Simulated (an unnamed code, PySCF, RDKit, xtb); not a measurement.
# Solving LiSiHOF+, step by step

Task: start from the formula LiSiHOF+ (charge +1), draw up candidate structures, narrow them down in stages, and characterise the one that lies lowest at 298.15 K.

The funnel: GFN2-xTB relaxations, single points with a density functional, relaxations at BLYP-D3(BJ)/def2-SVP, harmonic vibrations, and a last energy at a higher level. All values are calculated.

3 further runs of the same task are left out: 3 set aside as unsound or not needed.

## Step 1: Possible bonding patterns

A program enumerates the bonding patterns with one Lewis structure each (two rings at most, one unusual centre or charged pair), with their diastereomers. O–O, O–halogen and N–halogen bonds and N–N–N chains are not drawn. That gives 4 candidates.

```
label          SMILES     spin
 c562  [Li][OH+][Si]F  triplet
 c729  [Li][O][SiH+]F  singlet
 c861   [Li][Si+](O)F  singlet
 c997  [Li][OH+][Si]F  singlet
```

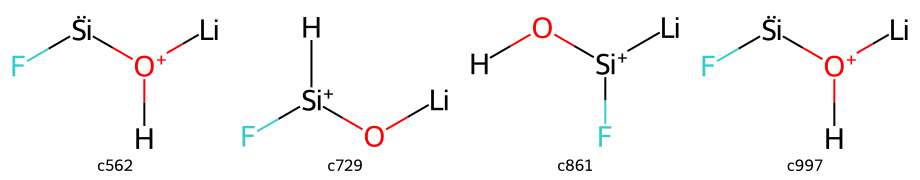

Structural formulas of the candidates.

Candidates are built by distance geometry, with a force field where one applies, in up to four conformers (letters a to d). 10 starts with atoms placed at random are added, to find patterns that the rules miss.

## Step 2: First filter: tight binding

All 14 starts are relaxed the same way. One of them, c622 (atoms placed at random), in full:

Contents of start.xyz:

```xyz
5
c622
F      1.481420    -0.717550     0.468840
Li    -1.639900    -0.221090     0.628240
O      0.075810     0.109520     0.748610
Si    -0.017890     0.446120    -1.808440
H      0.424070    -0.772660    -0.157720
```

The run is started by

```
xtb start.xyz --gfn 2 --opt --chrg 1
```

The program printed, cut to the lines that bear on the results:

```text
* xtb version 6.7.1
[...]
          :  # basis functions                  23          :
[...]
          :  # electrons                        18          :
[...]
          :  Hamiltonian                  GFN2-xTB          :
[...]
          :  net charge                          1          :
          :  unpaired electrons                  0          :
[...]
   *** convergence criteria satisfied after 44 iterations ***
[...]
   *** GEOMETRY OPTIMIZATION CONVERGED AFTER 57 ITERATIONS ***
[...]
   *** convergence criteria satisfied after 3 iterations ***
[...]
         ::                     SUMMARY                     ::
         :::::::::::::::::::::::::::::::::::::::::::::::::::::
         :: total energy             -11.029280135749 Eh    ::
         :: gradient norm              0.000778217330 Eh/a0 ::
         :: HOMO-LUMO gap              4.752415520538 eV    ::
         ::.................................................::
         :: SCC energy               -11.093979077825 Eh    ::
         :: -> isotropic ES            0.125437160489 Eh    ::
         :: -> anisotropic ES          0.002830395345 Eh    ::
         :: -> anisotropic XC         -0.008701659066 Eh    ::
         :: -> dispersion             -0.001360951613 Eh    ::
         :: repulsion energy           0.064698942076 Eh    ::
         :: add. restraining           0.000000000000 Eh    ::
         :: total charge               1.000000000000 e     ::
         :::::::::::::::::::::::::::::::::::::::::::::::::::::
[...]
         9        2.0000           -0.6027832             -16.4026 (HOMO)
        10                         -0.4281352             -11.6502 (LUMO)
[...]
          | TOTAL ENERGY              -11.029280135749 Eh   |
          | GRADIENT NORM               0.000778217330 Eh/α |
          | HOMO-LUMO GAP               4.752415520538 eV   |
           -------------------------------------------------
[...]
```

## Step 3: What the search left

14 of the 14 relaxations converged; 7 ended on a minimum already found. 7 distinct structures remain:

```csv
label,start,SMILES after,spin,energy (kcal/mol),note
c729a,drawn,[Li][O][SiH][F] ‡,singlet,0.0,
c997a,drawn and random,[Li]1[OH][Si][F]1 ‡,singlet,12.0,bonds changed
c402,random,[Li][F][SiH][O] ‡,singlet,15.1,
c998,random,[FH][Li][O][Si] ‡,singlet,24.1,
c861a,drawn,[Li][Si+](O)F,singlet,24.5,
c291,random,[Li][F].[OH][Si] ‡,singlet,32.1,fell apart
c562a,drawn,[Li][OH][Si][F] ‡,triplet,111.2,
```

‡ marks the bonded skeleton alone, with all bonds drawn single: no Lewis structure was assigned that passes a check against the bond lengths.

GFN2-xTB has no spin polarisation, so it can't rank spin states and is rough for open shells.

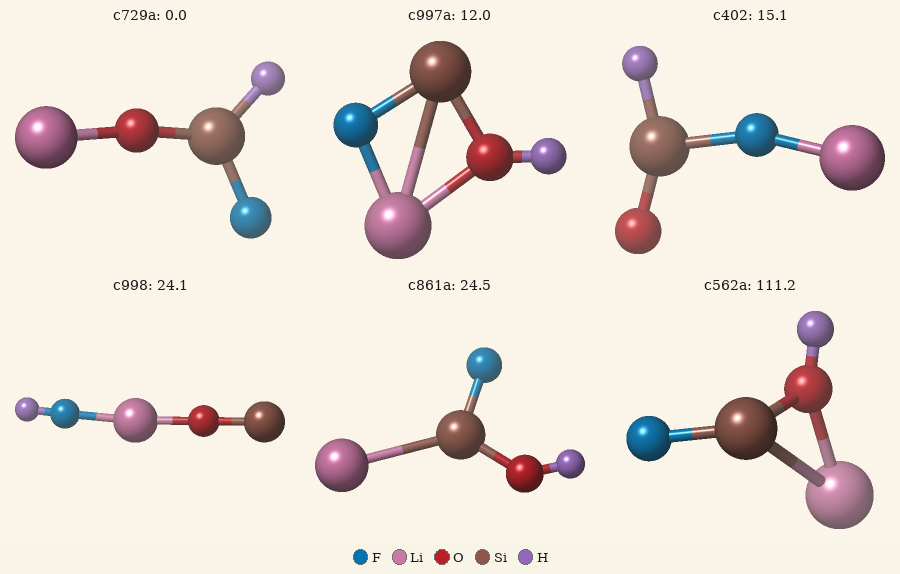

The 6 lowest minima that did not fall apart, with their GFN2-xTB energies in kcal/mol.

## Step 4: Screening with a density functional

A choice of the minima (the low ones first, few conformers of a pattern, up to a cap) and the lowest that fell apart get a single point at r2SCAN-D4/def2-SVP on the tight-binding geometry, and one at HF/STO-3G for comparison. The lowest singlets are also tried as triplets at the same geometry (label ending in t). The first, c729a:

Contents of input.yaml:

```yaml
crystal:
  periodic: [false, false, false]
  atoms:
    - {symbol: F, position_ang: [0.054103, 0.016995, 0.542610]}
    - {symbol: Li, position_ang: [0.488750, -3.866036, -0.815315]}
    - {symbol: O, position_ang: [-0.070802, -2.611213, 0.248974]}
    - {symbol: Si, position_ang: [-0.460855, -1.378659, 1.057100]}
    - {symbol: H, position_ang: [-1.244019, -1.247293, 2.249705]}
basis:
  gaussian:
    orbitals: def2-SVP
total_charge: 1
hamiltonian:
  xc: r2scan
  dispersion: d4
scf:
  lower_state_search: "off"
```

The run is started by

```
dft run input.yaml --threads 1 --pin off --max-ram 2610MiB --events-out events.jsonl --progress --plain --runs-dir runs
```

The program printed, cut to the lines that bear on the results:

```text
Warning: RAYON_NUM_THREADS=1 ignored (pool sized by the plan → 1); use --threads N
Functional definition: r2SCAN
  name "r2SCAN"
[...]
681 factors; their error is unknown
[...]
mean field -12849.98584659 eV, -472.2282698290 hartree, gradient 3.2e-6 eV, S^2 0.000000; 0 other end points of the search recorded, 0 dependent functions left out
reference -12849.98586303 eV, -472.2282704330 hartree; 17, 17 occupied and 43, 43 virtual orbitals, 681 factors
Total energy: -12850.00113111 eV, -472.2288315248 hartree
Checks for a lower state left out: stability, starts, cluster_reference, orbital_swaps, neighbouring_geometries, increment
```

It took 3.9 s on 1 thread of AMD EPYC (Zen 3), shared host; peak memory 0.1 GiB.

Relative energies in kcal/mol, each column from its lowest structure that stays in one piece:

```
 label               SMILES     spin  GFN2-xTB  HF/STO-3G  r2SCAN-D4/def2-SVP
 c997a  [Li]1[OH][Si][F]1 ‡  singlet      12.0        0.0                 0.0
 c729a    [Li][O][SiH][F] ‡  singlet       0.0       64.4                 1.1
  c998    [FH][Li][O][Si] ‡  singlet      24.1       18.1                20.1
 c861a        [Li][Si+](O)F  singlet      24.5       69.2                20.8
  c291   [Li][F].[OH][Si] ‡  singlet      32.1       74.9                30.6
  c402    [Li][F][SiH][O] ‡  singlet      15.1      103.2                32.7
c997at  [Li]1[OH][Si][F]1 ‡  triplet         –          –                70.1
 c998t    [FH][Li][O][Si] ‡  triplet         –          –               116.5
c729at    [Li][O][SiH][F] ‡  triplet         –          –               141.9
```

‡ marks the bonded skeleton alone, with all bonds drawn single: no Lewis structure was assigned that passes a check against the bond lengths.

[end of part 1 of 3]
